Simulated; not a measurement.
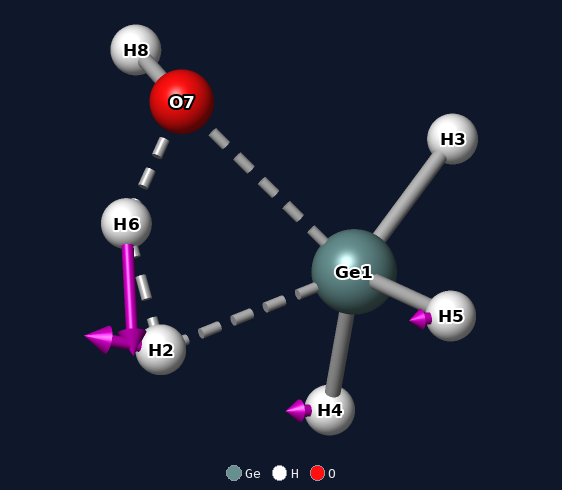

The arrows show one normal mode. Broken sticks mark bonds that form or break. Harmonic vibrations computed with RKS PBE0-D4/def2-TZVP at a stationary point of the same level. It is a saddle point of order 1.

Question: Estimate its harmonic wavenumber.

Answer: 1338i cm⁻¹; it is mode 1 of 18 counted from the lowest. It is the reaction coordinate: Ge1–O7 forms (2.02 Å), H2–H6 forms (1.09 Å), Ge1–H2 breaks (1.91 Å), H6–O7 breaks (1.15 Å), or the reverse.

The PBE0-D4/def2-TZVP vibrational analysis behind this (8 atoms in its input) took 64 s on 2 threads (processor not recorded). The program was a development build.
